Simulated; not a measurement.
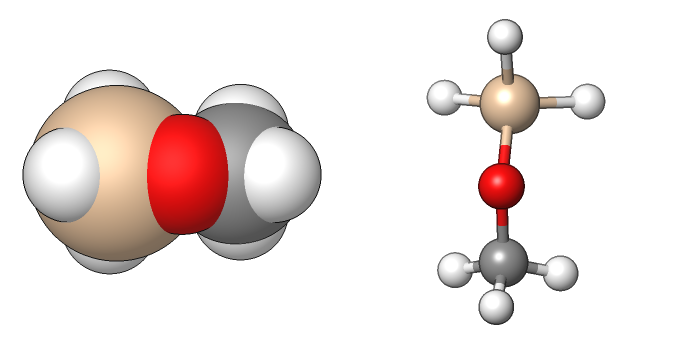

The same structure drawn twice, from different directions. Colours: silicon light orange, hydrogen white, oxygen red, carbon grey.

Give the formula.

Answer. CH6OSi, 9 atoms: 1 carbon, 6 hydrogen, 1 oxygen and 1 silicon.

Which point group does it belong to?

Answer. Cs.

The parts below concern this one geometry. Atoms keep their numbers from picture to picture. The computed structure is the end point of a PBE0-D4/def2-TZVP optimisation.

**Shape**

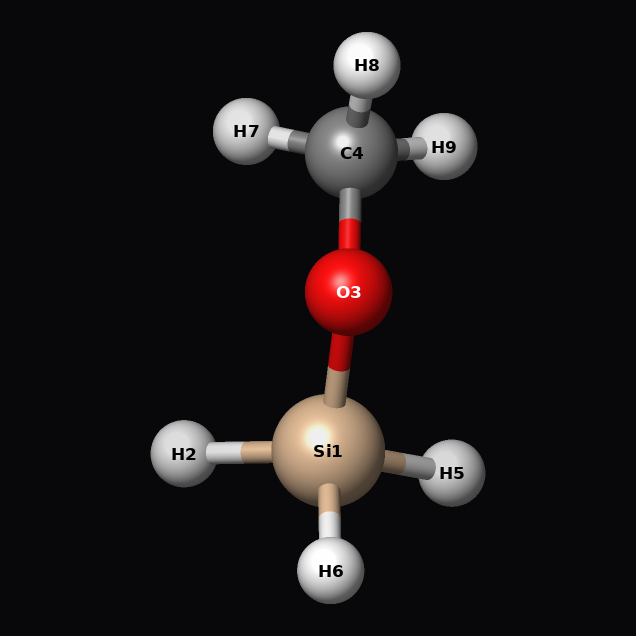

The atoms are numbered.

Give the bond lengths.

```tsv
bond	length (Å)
Si1–H2	1.490
Si1–O3	1.642
Si1–H5	1.490
Si1–H6	1.480
O3–C4	1.408
C4–H7	1.096
C4–H8	1.091
C4–H9	1.097
```

**Dipole moment**

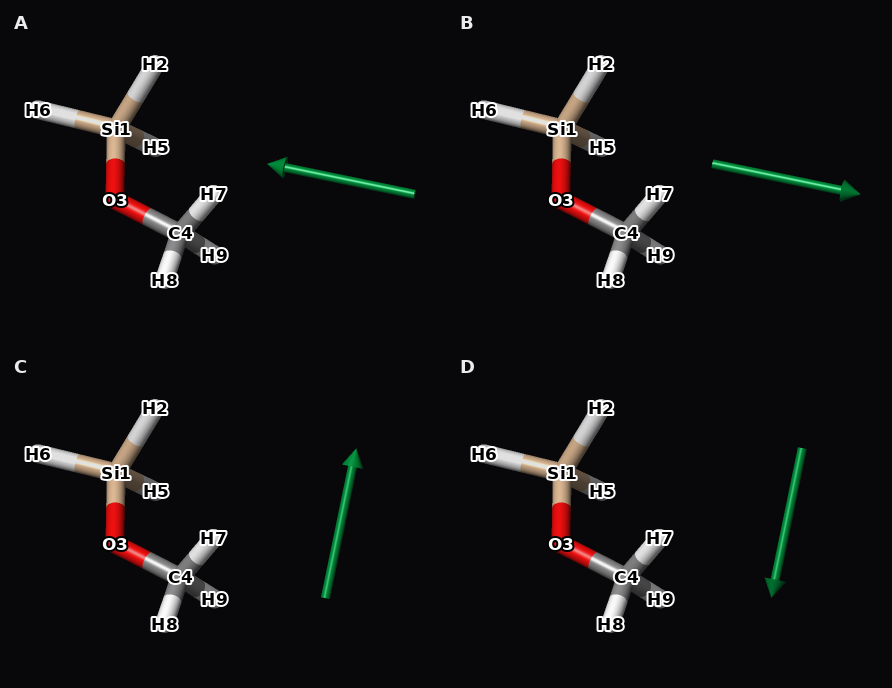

The same molecule four times, each with an arrow. Level of theory: RKS PBE0-D4/def2-TZVP.

Which arrow points along the dipole moment, from the negative to the positive end?

Answer. B. The dipole moment is 1.10 D; it points from the side of H6 to the side of H7, H9 (the outermost atoms at the two ends).

**Charges**

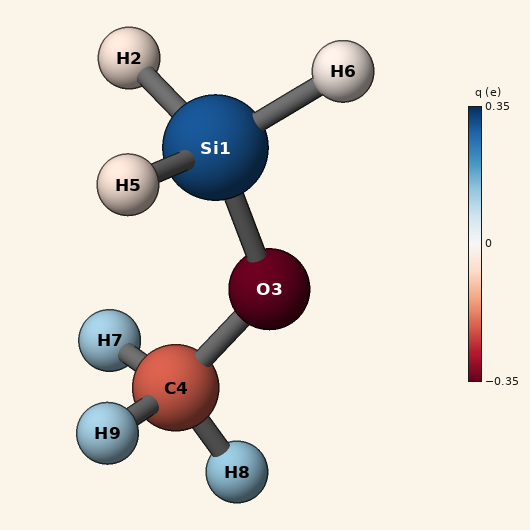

Atoms are coloured by their Mulliken charges. Properties computed with RKS PBE0-D4/def2-TZVP.

Which atom carries the highest charge (most positive or least negative)?

Answer. Si1 (0.30 e).

And the lowest?

Answer. O3 (−0.35 e).

Give the Mulliken charges atom by atom.

```csv
atom,value (e)
Si1,0.30
H2,−0.04
O3,−0.35
C4,−0.21
H5,−0.04
H6,−0.03
H7,0.12
H8,0.13
H9,0.12
```

**Vibrations**

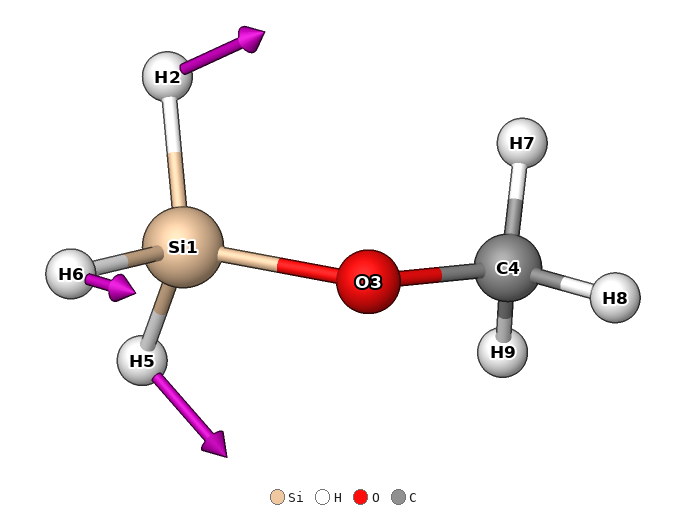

The arrows show one normal mode. Harmonic vibrations computed with RKS PBE0-D4/def2-TZVP at a stationary point of the same level.

What kind of motion is it?

Answer. Mostly angle bending.

Estimate its harmonic wavenumber.

Answer. 978 cm⁻¹; it is mode 9 of 21 counted from the lowest.

Mulliken values depend strongly on the basis set and can even reverse the polarity of a bond.

Wall times with 9 atoms in the input: PBE0-D4/def2-TZVP relaxation, 12 s; PBE0-D4/def2-TZVP vibrational analysis, 40 s. They ran on 4 threads of Arm Neoverse V1. Launch command: `dft run in.yaml --threads 4 --pin off --events-out ev --progress --plain --max-ram 9574MiB`. The times give a sense of scale, and aren't a controlled comparison. The hosts were shared, so the times are rough. The program was a development build.
